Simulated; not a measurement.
# Layer-resolved density of states of 1T-MgI₂ monolayer

The density of states of 1T-MgI₂ monolayer, projected onto the atoms of each layer (PBEsol-D3(BJ), 42 × 42 k-points in the plane). Symbols along the top name the layers, the dashed line is the valence edge. The brightest or darkest 1 % of values share one colour.

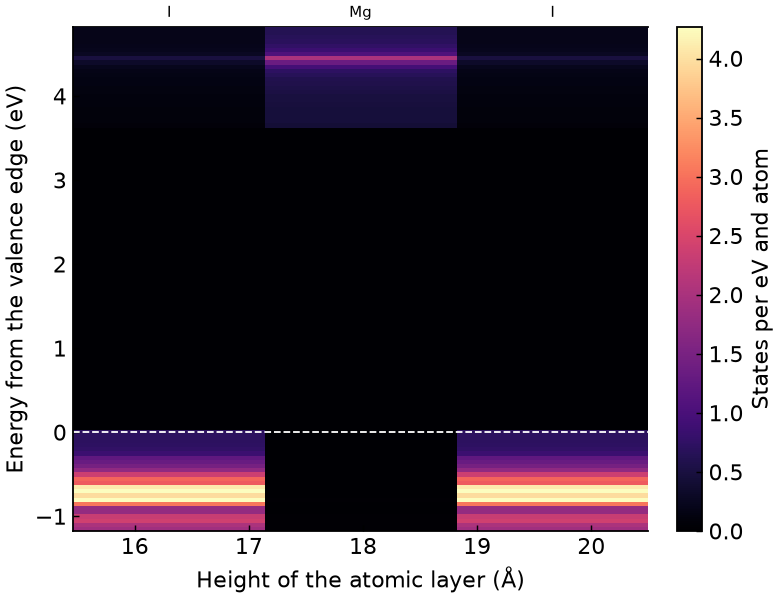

On this mesh of k-points the gap is 3.60 eV, and no layer has states in it. In the top 1 eV of the valence band the I layers at 16.3 and 19.7 Å have the most states per atom (2.17 per eV), in the lowest 1 eV of the conduction band the Mg layer at 18.0 Å (0.68). Spin–orbit coupling is left out. Whether such a sheet can be made isn't tested here.

Values given without a source come from calculations.

Run time: 86 s on 4 threads of Arm Neoverse V1, shared host (SCF, bands and DOS, PBEsol-D3(BJ), MgI2, 3 atoms, k-mesh 42×42×1, cutoff 420 eV).
